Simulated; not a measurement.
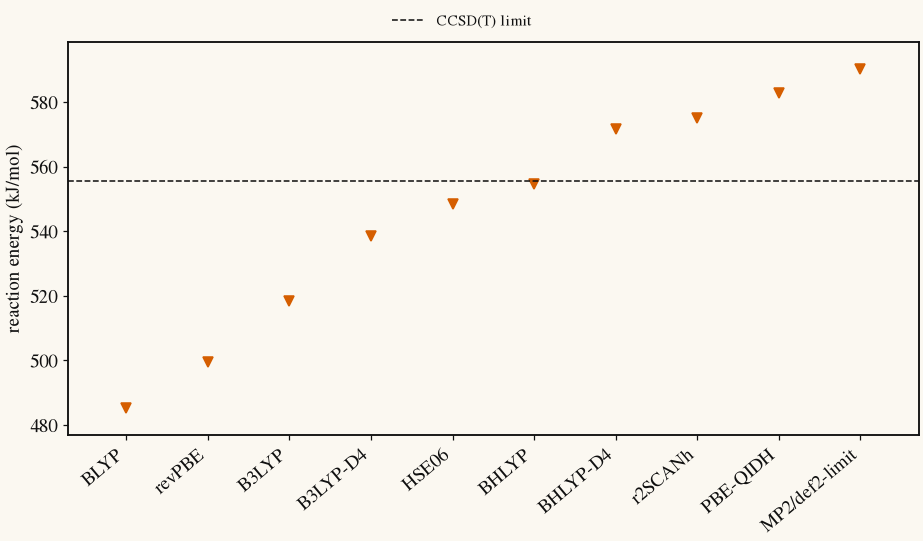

Electronic reaction energy of CH₅Cl₂NSi (C[Si](N)(Cl)Cl) → Cl₂ (ClCl) + CH₅NSi (C[Si]N) [singlet] (SMILES in brackets) at several levels (functionals in def2-TZVPP unless a basis is named), isolated molecules at PBE0-D4 triple-zeta geometries, minima by their frequencies, no zero-point or thermal terms. The line is frozen-core CCSD(T) at the basis limit (MP2 extrapolated from triple and quadruple zeta, plus CCSD(T) less MP2 in a smaller set). PBE-QIDH holds a correlation term that converges slowly with the basis, so part of the distance to the limit is basis error. No dispersion term is added to BLYP, revPBE, B3LYP, HSE06, BHLYP, r2SCANh and PBE-QIDH. The limit lies 4.4 kJ/mol from CCSD(T)/def2-TZVPP, so the line itself is uncertain by a part of that.

What do zero-point energy and temperature add?

Zero-point change −8.8 kJ/mol; at 298.15 K and 1 bar the CCSD(T) limit plus thermal terms gives an enthalpy of reaction of 548.6 and a free energy of 502.0 kJ/mol (harmonic PBE0-D4 modes, ideal gas).

Which level comes closest to the line (CCSD(T) limit), and which misses most?

Closest BHLYP (554.5 kJ/mol), against 555.6 kJ/mol; farthest BLYP (485.3 kJ/mol).
